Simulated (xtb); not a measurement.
## Geometry relaxation of B4H4S (charge +1) (part 1 of 3)

The run: geometry relaxation of B4H4S (closo-2-SB4 (no H on S)), charge +1, multiplicity 2. Method and program: GFN1-xTB (xtb 6.7.1).

The geometry was optimised with GFN1-xTB.

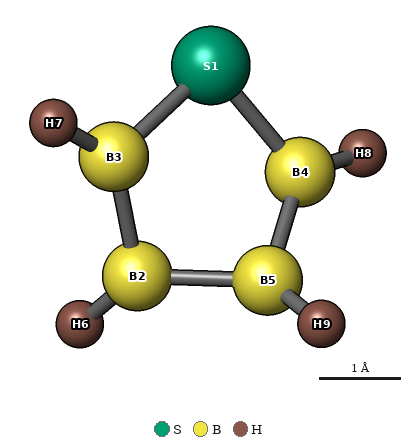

**Figure 1.** The starting structure (ball-and-stick view, seen at a tilt; atoms are numbered from 1 in the order of the input).

The input (mol.xyz)
```
9

S      0.213649     1.114792     1.360582
B      0.698503    -0.593255    -0.752017
B      1.133587     0.881731    -0.190690
B     -1.001796    -0.196238     1.027509
B     -0.907637    -0.497203    -0.578922
H      1.389992    -1.553996    -0.814425
H      1.835110     1.750364    -0.587160
H     -1.625078    -0.653455     1.925524
H     -1.736331    -0.252729    -1.390389
```

Hardware: 1 thread of Intel Xeon @ 2.50GHz (Skylake/Cascade Lake), 64 GiB of memory available, shared host.

Launch command:
```bash
xtb mol.xyz --ohess tight --gfn 1 -c 1 --uhf 1 --parallel 1 | tee run.log
```

The program's output
```
* xtb version 6.7.1
   ID    Z sym.   atoms
    1   16 S      1
    2    5 B      2-5
    3    1 H      6-9

           -------------------------------------------------
          |                Calculation Setup                |
           -------------------------------------------------

          program call               : xtb mol.xyz --ohess tight --gfn 1 -c 1 --uhf 1 --parallel 1
          coordinate file            : mol.xyz
          omp threads                :                     1

           -------------------------------------------------
          |                 G F N 1 - x T B                 |
           -------------------------------------------------

      * Hamiltonian:
        H0-scaling (s, p, d)           1.850000    2.250000    2.000000
        zeta-weighting                 0.000000
      * Dispersion:
        s8                             2.400000
        a1                             0.630000
        a2                             5.000000
        s9                             0.000000
      * Repulsion:
        kExp                           1.500000
        rExp                           1.000000
      * Coulomb:
        alpha                          2.000000
        third order                    atomic
        anisotropic                    false
      * Halogen bond correction:
        rad-scale                      1.300000
        damping                        0.440000

          ...................................................
          :                      SETUP                      :
          :.................................................:
          :  # basis functions                  34          :
          :  # atomic orbitals                  33          :
          :  # shells                           19          :
          :  # electrons                        21          :
          :  # halogen bonds                     0          :
          :  max. iterations                   250          :
          :  Hamiltonian                  GFN1-xTB          :
          :  restarted?                      false          :
          :  GBSA solvation                  false          :
          :  PC potential                    false          :
          :  electronic temp.          300.0000000     K    :
          :  accuracy                    1.0000000          :
          :  -> integral cutoff          0.2500000E+02      :
          :  -> integral neglect         0.1000000E-07      :
          :  -> SCF convergence          0.1000000E-05 Eh   :
          :  -> wf. convergence          0.2000000E-04 e    :
          :  Broyden damping             0.4000000          :
          :  net charge                          1          :
          :  unpaired electrons                  1          :
          ...................................................

 iter      E             dE          RMSdq      gap      omega  full diag
   1    -10.9655111 -0.109655E+02  0.788E+00    2.43       0.0  T
   2    -10.9733204 -0.780933E-02  0.557E+00    2.40       1.0  T
   3    -10.9876608 -0.143404E-01  0.329E+00    2.39       1.0  T
   4    -11.0552086 -0.675478E-01  0.598E-01    2.47       1.0  T
   5    -11.0566834 -0.147477E-02  0.972E-02    2.46       1.0  T
   6    -11.0567648 -0.814641E-04  0.354E-02    2.47       1.0  T
   7    -11.0567699 -0.511294E-05  0.161E-02    2.47       2.1  T
   8    -11.0567718 -0.184094E-05  0.181E-03    2.47      18.4  T
   9    -11.0567718 -0.306824E-07  0.389E-04    2.47      85.8  T
  10    -11.0567718 -0.113482E-08  0.770E-05    2.47     433.1  T
  11    -11.0567718 -0.501448E-10  0.178E-05    2.47    1868.7  T

   *** convergence criteria satisfied after 11 iterations ***

         #    Occupation            Energy/Eh            Energy/eV
      -------------------------------------------------------------
         1        2.0000           -1.1054505             -30.0808
       ...           ...                  ...                  ...
         5        2.0000           -0.7491438             -20.3852
         6        2.0000           -0.7066968             -19.2302
         7        2.0000           -0.6942278             -18.8909
         8        2.0000           -0.6759638             -18.3939
         9        2.0000           -0.6597514             -17.9527
        10        2.0000           -0.6528684             -17.7655
        11        1.0000           -0.6263825             -17.0447 (HOMO)
        12                         -0.5356740             -14.5764 (LUMO)
        13                         -0.5031634             -13.6918
        14                         -0.4745936             -12.9143
        15                         -0.4356693             -11.8552
        16                         -0.3500194              -9.5245
       ...                                ...                  ...
        33                          0.5068064              13.7909
      -------------------------------------------------------------
                  HL-Gap            0.0907084 Eh            2.4683 eV
             Fermi-level           -0.6103267 Eh          -16.6078 eV

 SCC (total)                   0 d,  0 h,  0 min,  0.011 sec
 SCC setup                      ...        0 min,  0.000 sec (  1.203%)
 Dispersion                     ...        0 min,  0.000 sec (  0.405%)
 classical contributions        ...        0 min,  0.000 sec (  0.255%)
 integral evaluation            ...        0 min,  0.002 sec ( 22.167%)
 iterations                     ...        0 min,  0.004 sec ( 34.439%)
 molecular gradient             ...        0 min,  0.004 sec ( 39.687%)
 printout                       ...        0 min,  0.000 sec (  1.712%)

         :::::::::::::::::::::::::::::::::::::::::::::::::::::
         ::                     SUMMARY                     ::
         :::::::::::::::::::::::::::::::::::::::::::::::::::::
         :: total energy             -10.932658346097 Eh    ::
         :: gradient norm              0.049500507785 Eh/a0 ::
         :: HOMO-LUMO gap              2.468302514595 eV    ::
         ::.................................................::
         :: SCC energy               -11.056771813389 Eh    ::
         :: -> electrostatic           0.115602839098 Eh    ::
         :: repulsion energy           0.127416183319 Eh    ::
         :: dispersion energy         -0.003302716027 Eh    ::
         :: halogen bond corr.         0.000000000000 Eh    ::
         :: add. restraining           0.000000000000 Eh    ::
         :: total charge               1.000000000632 e     ::
         :::::::::::::::::::::::::::::::::::::::::::::::::::::

      -----------------------------------------------------------
     |                   =====================                   |
     |                        A N C O P T                        |
     |                   =====================                   |
     |               Approximate Normal Coordinate               |
     |                Rational Function Optimizer                |
      -----------------------------------------------------------
      -----------------------------------------------------------
     |                   =====================                   |
     |                        A N C O P T                        |
     |                   =====================                   |
     |               Approximate Normal Coordinate               |
     |                Rational Function Optimizer                |
      -----------------------------------------------------------

          ...................................................
          :                      SETUP                      :
          :.................................................:
          :   optimization level             tight          :
          :   max. optcycles                   200          :
          :   ANC micro-cycles                  20          :
          :   degrees of freedom                21          :
          :.................................................:
          :   RF solver                   davidson          :
          :   write xtbopt.log                true          :
          :   linear?                        false          :
          :   energy convergence         0.1000000E-05 Eh   :
          :   grad. convergence          0.8000000E-03 Eh/α :
          :   maxmium RF displ.          1.0000000          :
          :   Hlow (freq-cutoff)         0.1000000E-01      :
          :   Hmax (freq-cutoff)         5.0000000          :
          :   S6 in model hess.         20.0000000          :
          ...................................................

generating ANC from exact Hessian ...
Using Lindh-Hessian (1995)
 Shifting diagonal of input Hessian by    6.1349911411082841E-003
 Lowest  eigenvalues of input Hessian
    0.000000    0.000000    0.000000    0.000000    0.000000    0.000000
    0.010000    0.010067    0.014020    0.018897    0.026883    0.037470
    0.045444    0.052395    0.056007    0.067057    0.074277    0.104367
 Highest eigenvalues
    0.609380    0.822036    0.879703    0.896671    0.945755    0.955884

........................................................................
.............................. CYCLE    1 ..............................
........................................................................

 iter      E             dE          RMSdq      gap      omega  full diag
   1    -11.0567718 -0.110568E+02  0.307E-06    2.47       0.0  T
   2    -11.0567718 -0.373035E-13  0.626E-07    2.47   53238.4  T
   3    -11.0567718  0.142109E-13  0.572E-07    2.47   58322.6  T
     SCC iter.                  ...        0 min,  0.001 sec
     gradient                   ...        0 min,  0.005 sec
 * total energy  :   -10.9326583 Eh     change       -0.3728573E-11 Eh
   gradient norm :     0.0494999 Eh/α   predicted     0.0000000E+00 (-100.00%)
   displ. norm   :     0.4321253 α      lambda       -0.1069415E-01
   maximum displ.:     0.3044195 α      in ANC's #4, #7, #11, ...

........................................................................
.............................. CYCLE    2 ..............................
........................................................................

 iter      E             dE          RMSdq      gap      omega  full diag
   1    -11.0578673 -0.110579E+02  0.172E-01    2.47       0.0  T
   2    -11.0580398 -0.172478E-03  0.901E-02    2.49       1.0  T
   3    -11.0581274 -0.876236E-04  0.459E-02    2.49       1.0  T
   4    -11.0581489 -0.215244E-04  0.746E-03    2.49       4.5  T
   5    -11.0581491 -0.129972E-06  0.281E-03    2.49      11.9  T
   6    -11.0581491 -0.100677E-07  0.355E-04    2.49      93.8  T
   7    -11.0581491 -0.397279E-09  0.126E-04    2.49     264.6  T
   8    -11.0581491 -0.153635E-09  0.145E-05    2.49    2298.2  T
     SCC iter.                  ...        0 min,  0.002 sec
     gradient                   ...        0 min,  0.005 sec
 * total energy  :   -10.9376652 Eh     change       -0.5006855E-02 Eh
   gradient norm :     0.0203448 Eh/α   predicted    -0.6345556E-02 (  26.74%)
   displ. norm   :     0.2888309 α      lambda       -0.2663392E-02
   maximum displ.:     0.2329994 α      in ANC's #1, #6, #9, ...

........................................................................
.............................. CYCLE    3 ..............................
........................................................................

 iter      E             dE          RMSdq      gap      omega  full diag
   1    -11.0631568 -0.110632E+02  0.948E-02    2.54       0.0  T
   2    -11.0632009 -0.440569E-04  0.714E-02    2.55       1.0  T
   3    -11.0632603 -0.594357E-04  0.165E-02    2.55       2.0  T
   4    -11.0632619 -0.156465E-05  0.727E-03    2.55       4.6  T
   5    -11.0632619 -0.242237E-08  0.589E-04    2.55      56.6  T
   6    -11.0632619 -0.122125E-08  0.924E-05    2.55     360.6  T
   7    -11.0632619 -0.100261E-09  0.130E-05    2.55    2561.6  T
     SCC iter.                  ...        0 min,  0.002 sec
     gradient                   ...        0 min,  0.005 sec
 * total energy  :   -10.9389497 Eh     change       -0.1284533E-02 Eh
   gradient norm :     0.0089744 Eh/α   predicted    -0.1442791E-02 (  12.32%)
   displ. norm   :     0.2283448 α      lambda       -0.9785894E-03
   maximum displ.:     0.1552780 α      in ANC's #1, #4, #7, ...

........................................................................
.............................. CYCLE    4 ..............................
........................................................................

 iter      E             dE          RMSdq      gap      omega  full diag
   1    -11.0649784 -0.110650E+02  0.158E-02    2.64       0.0  T
   2    -11.0649789 -0.518377E-06  0.116E-02    2.64       2.9  T
   3    -11.0649791 -0.214065E-06  0.585E-03    2.64       5.7  T
   4    -11.0649793 -0.198578E-06  0.196E-03    2.64      17.0  T
   5    -11.0649793 -0.529107E-08  0.224E-04    2.64     148.8  T
   6    -11.0649793 -0.238588E-09  0.459E-05    2.64     726.0  T
   7    -11.0649793 -0.241780E-10  0.850E-06    2.64    3920.5  T
     SCC iter.                  ...        0 min,  0.002 sec
     gradient                   ...        0 min,  0.004 sec
 * total energy  :   -10.9393882 Eh     change       -0.4385055E-03 Eh
   gradient norm :     0.0076043 Eh/α   predicted    -0.5148069E-03 (  17.40%)
   displ. norm   :     0.0306457 α      lambda       -0.1802937E-03
   maximum displ.:     0.0177792 α      in ANC's #13, #11, #15, ...

........................................................................
.............................. CYCLE    5 ..............................
........................................................................

 iter      E             dE          RMSdq      gap      omega  full diag
   1    -11.0665039 -0.110665E+02  0.284E-02    2.63       0.0  T
   2    -11.0665043 -0.395636E-06  0.149E-02    2.63       2.2  T
   3    -11.0665044 -0.107738E-06  0.130E-02    2.63       2.6  T
   4    -11.0665054 -0.914222E-06  0.136E-03    2.63      24.5  T
   5    -11.0665054 -0.477077E-08  0.123E-04    2.63     270.2  T
   6    -11.0665054 -0.110232E-09  0.487E-05    2.63     684.4  T
     SCC iter.                  ...        0 min,  0.002 sec
     gradient                   ...        0 min,  0.005 sec
 * total energy  :   -10.9395046 Eh     change       -0.1163429E-03 Eh
   gradient norm :     0.0028327 Eh/α   predicted    -0.9023011E-04 ( -22.44%)
   displ. norm   :     0.0423352 α      lambda       -0.4753094E-04
   maximum displ.:     0.0354254 α      in ANC's #1, #13, #4, ...

........................................................................
.............................. CYCLE    6 ..............................
........................................................................
```

Cost: the xtb run behind this (9 atoms in its input) took 0.62 s (wall time) on one thread of Intel Xeon Platinum 8259CL (Skylake/Cascade Lake). The machine was shared with other jobs, which can slow a run.
